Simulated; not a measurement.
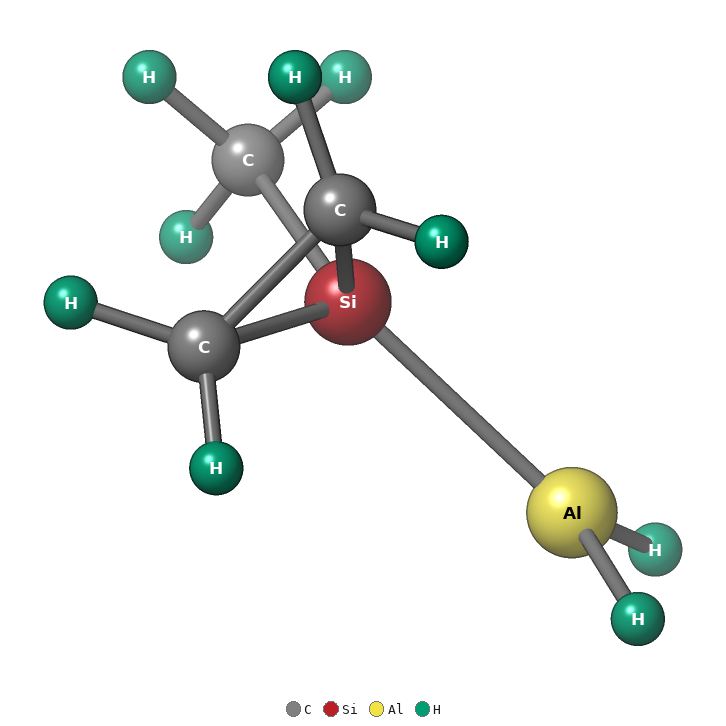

Distant atoms are faded towards the background colour. Computed geometry: PBE0-D4/def2-TZVP optimisation. No frequency run is at hand to confirm it as a minimum.

> List the symmetry elements and name the point group.

It has 1 mirror plane, so the point group is Cs. The group has 2 operations. The geometry is achiral, and symmetry allows a dipole moment.

A run of the PBE0-D4/def2-TZVP relaxation behind this (14 atoms in its input) took 48 s on 4 threads of Arm Neoverse V1. The host was shared, so the time is rough. The program was a development build.
